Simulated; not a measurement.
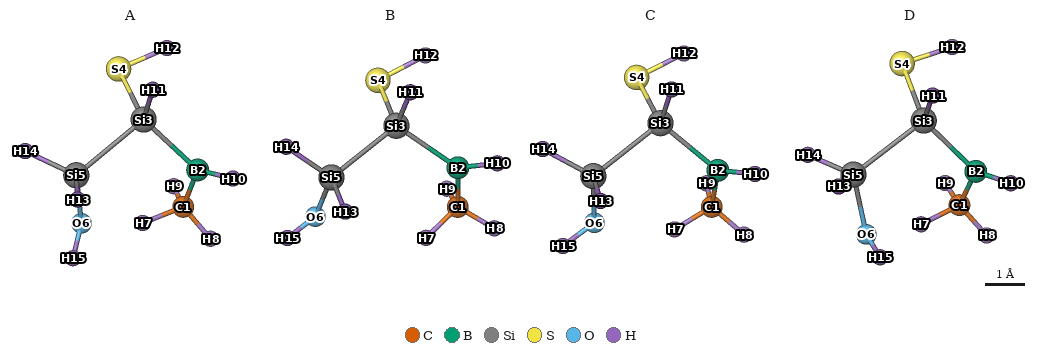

4 geometries from one relaxation of CH9BOSSi2, in shuffled order. Style: ball-and-stick. Shown at a tilt.

The run prepares the start of a later molecular dynamics calculation, from a guessed geometry.

All numbers below come from an electronic-structure code, RKS PBE-D4/STO-3G. Settings: no spin polarisation; force threshold 0.02 eV/Å; at most 40 steps.

**Put them in the order of the run, from the start to the converged end.**

B, C, A, D. They are steps 0, 8, 15, 27, at +15.4 kcal/mol, +5.03 kcal/mol, +1.78 kcal/mol relative to the last. The largest move after the best rigid fit is that of H15, 2.06 Å. Largest moves by element: H 2.06 Å, O 0.95 Å, S 0.52 Å, C 0.48 Å, Si 0.30 Å, B 0.11 Å. Among the contacts that change: Si3–S4 2.061 → 2.150 Å, Si3–Si5 2.214 → 2.291 Å, O6–H15 0.961 → 1.034 Å, Si5–O6 1.737 → 1.774 Å. Among the angles between lasting bonds that change: B2–Si3–Si5 109.6° → 99.2°, B2–Si3–H11 107.2° → 116.3°, C1–B2–Si3 121.6° → 114.5°. Among other motions, groups turn about Si5–O6 by about 85°, Si3–Si5 by about 50°. The energy falls by 15.4 kcal/mol in 25 accepted moves (27 points after the start). Largest force component: 3.8 eV/Å at the start, 0.012 eV/Å at the end. The line search rejected the trial steps at points 3, 12 of the run, counted from 0. The run took 78 s on 1 thread of Intel(R) Xeon(R) Platinum 8488C (Sapphire Rapids), on a shared host, peak memory 0.19 GiB.

Limits of the set-up: STO-3G is a minimal basis, so the numbers are rough.
